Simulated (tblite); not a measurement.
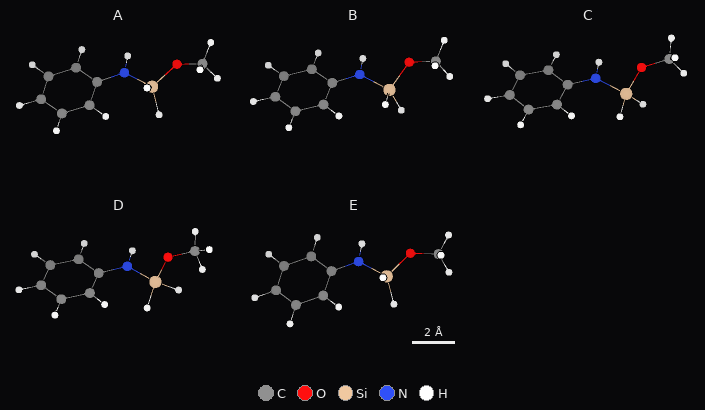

5 geometries from one relaxation of C7H11NOSi, in shuffled order. A ball-and-stick model, seen from a free direction.

These are results of tblite, GFN2-xTB geometry optimisation, gas phase, not measurements. 

> Order the frames from highest to lowest energy.

D, C, B, A, E. They are steps 0, 33, 59, 82, 158, at +116.4 kJ/mol, +22.2 kJ/mol, +10.8 kJ/mol, +4.58 kJ/mol relative to the last. After 158 geometry steps the energy has fallen by 116.4 kJ/mol. An H atom moves most after the best rigid fit: 1.83 Å. Largest moves by element: H 1.83 Å, O 1.25 Å, C 0.58 Å, N 0.51 Å, Si 0.46 Å. Near-neighbour distances that change, for instance: O–Si 1.735 → 1.623 Å, N–Si 1.768 → 1.717 Å, C–N 1.420 → 1.374 Å, H–N 1.048 → 1.010 Å. Among the angles between lasting bonds that change: C–O–Si 105.2° → 126.1°, O–Si–N 107.7° → 98.6°, H–Si–H 105.3° → 110.1°. Among other motions, torsion angles change about C–O by about 85°, N–Si by about 75°, O–Si by about 65°.

The GFN2-xTB geometry optimisation behind this (21 atoms in its input) took 2.5 s of wall time on one thread of Arm Neoverse N1, with a peak memory of 0.18 GiB. The host was shared with other jobs, which can slow a run.
